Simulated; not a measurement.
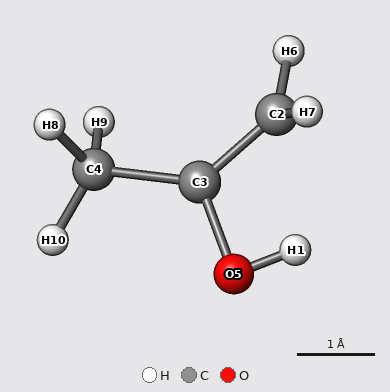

Starting structure of C$_{3}$H$_{6}$O (started from a transition state, displaced along its imaginary mode). Style: ball-and-stick. Shown at a tilt.

Computed with RKS PBE0-D4/def2-TZVP.

Input file:
```yaml
crystal:
  periodic: [false, false, false]
  atoms:
    - {symbol: H, position_ang: [-0.242889, 1.218000, -1.384516]}
    - {symbol: C, position_ang: [0.832404, 1.022322, 0.073083]}
    - {symbol: C, position_ang: [-0.109864, 0.114885, -0.231066]}
    - {symbol: C, position_ang: [-0.576763, -1.082821, 0.509230]}
    - {symbol: O, position_ang: [-0.629369, 0.450605, -1.454196]}
    - {symbol: H, position_ang: [1.110471, 1.314887, 1.036430]}
    - {symbol: H, position_ang: [1.584494, 1.119429, -0.742429]}
    - {symbol: H, position_ang: [0.202851, -1.854709, 0.460401]}
    - {symbol: H, position_ang: [-0.649993, -0.794831, 1.560365]}
    - {symbol: H, position_ang: [-1.521345, -1.507766, 0.172598]}
basis:
  gaussian: {orbitals: def2-TZVP}
hamiltonian: {xc: pbe0, dispersion: d4}
relax: {f_tol: 0.005, max_steps: 200}
```

**Predict the outcome.**

After 12 accepted moves (13 points after the start) the energy has fallen by 185.4 kJ/mol. The largest force component goes from 8.1 to 0.0044 eV/Å. The line search rejected the trial step at point 11 of the run, counted from 0. H7 moves most after the best rigid fit: 0.90 Å. Largest moves by element: H 0.90 Å, O 0.42 Å, C 0.14 Å. Among the contacts that change: H1–O5 0.862 → 0.962 Å, C2–H6 1.044 → 1.080 Å, C2–H7 1.114 → 1.085 Å, C3–O5 1.371 → 1.359 Å. Among the angles between lasting bonds that change: H1–O5–C3 88.6° → 109.0°, C2–C3–O5 107.6° → 123.9°, C4–C3–O5 121.6° → 110.9°. Among other motions, groups turn about C3–C4 by about 45°, C2–C3 by about 40°.

Final geometry:

```xyz
10

H    -0.0923    0.8188   -2.0169
C     0.8230    1.0530    0.2130
C    -0.0013    0.1161   -0.2505
C    -0.5433   -1.0171    0.5448
O    -0.4594    0.0751   -1.5289
H     1.1528    1.0317    1.2414
H     1.1864    1.8578   -0.4170
H    -0.2519   -1.9685    0.0916
H    -0.1780   -0.9840    1.5696
H    -1.6359   -0.9829    0.5529
```

After the run, drawn alike:

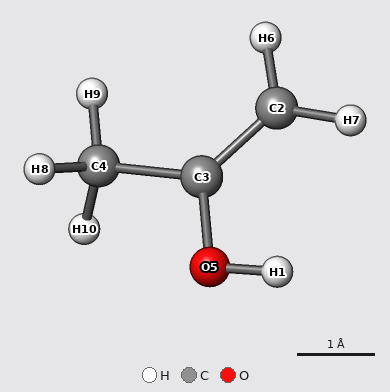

Time and hardware: the PBE0-D4/def2-TZVP run behind this (10 atoms in its input) needed 18 s on 4 threads (processor not recorded). The program was a development build.
